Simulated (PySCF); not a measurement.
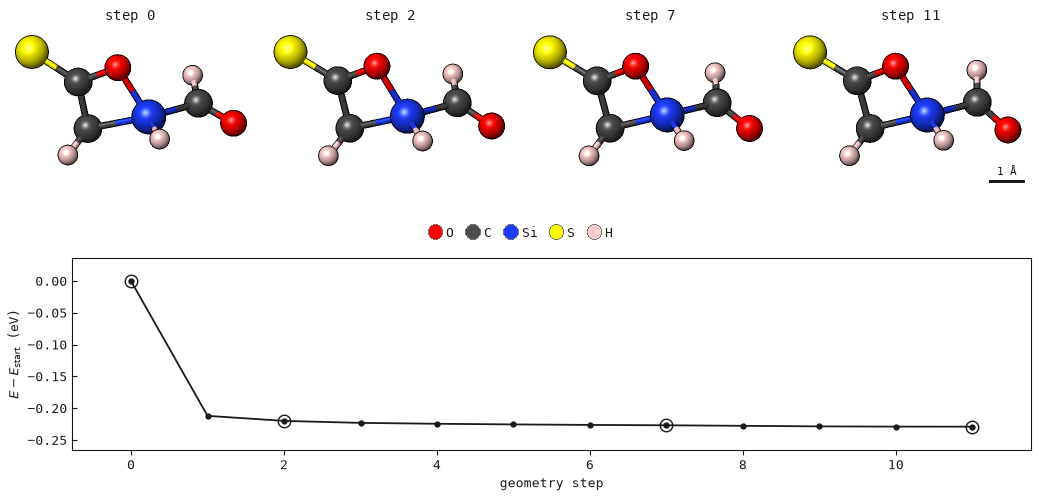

Frames of a relaxation of C3H4O2SSi, marked on the history of the run. A ball-and-stick model, seen at a tilt.

The start comes from GFN2-xTB. Its atoms were then displaced at random by about 0.01 Å.

Computed with PBE0-D3(BJ)/def2-SVP geometry optimisation, gas phase in PySCF 2.14.0, density-fitted response routines. 

Question: Describe the path.

Answer: An O atom moves most after the best rigid fit: 0.28 Å. By element the largest moves are O 0.28 Å, H 0.22 Å, S 0.14 Å, Si 0.07 Å, C 0.06 Å. Near-neighbour distances that change, for instance: C–Si 1.963 → 1.881 Å, H–Si 1.436 → 1.483 Å, C–H 1.055 → 1.100 Å, C–C 1.483 → 1.528 Å. Bond angles that change, for instance: C–Si–H 117.4° → 110.8°, O–Si–H 109.2° → 113.5°, O–C–Si 123.3° → 119.3°. After 11 geometry steps the energy has fallen by 0.229 eV. Cost: 85 s on 1 thread of Arm Neoverse V1 (shared host). From step 0 to 2: an H atom moves most (0.11 Å), energy −0.220 eV. From step 2 to 7: an O atom moves most (0.11 Å), energy −0.007 eV. From step 7 to 11: an H atom moves most (0.12 Å), energy −0.002 eV.

```json
{"step": "0", "E − E(0), eV": "0.0000"}
{"step": "1", "E − E(0), eV": "-0.2119"}
{"step": "2", "E − E(0), eV": "-0.2198"}
{"step": "3", "E − E(0), eV": "-0.2229"}
{"step": "4", "E − E(0), eV": "-0.2243"}
{"step": "5", "E − E(0), eV": "-0.2253"}
{"step": "6", "E − E(0), eV": "-0.2261"}
{"step": "7", "E − E(0), eV": "-0.2267"}
{"step": "8", "E − E(0), eV": "-0.2275"}
{"step": "9", "E − E(0), eV": "-0.2284"}
{"step": "10", "E − E(0), eV": "-0.2288"}
{"step": "11", "E − E(0), eV": "-0.2289"}
```
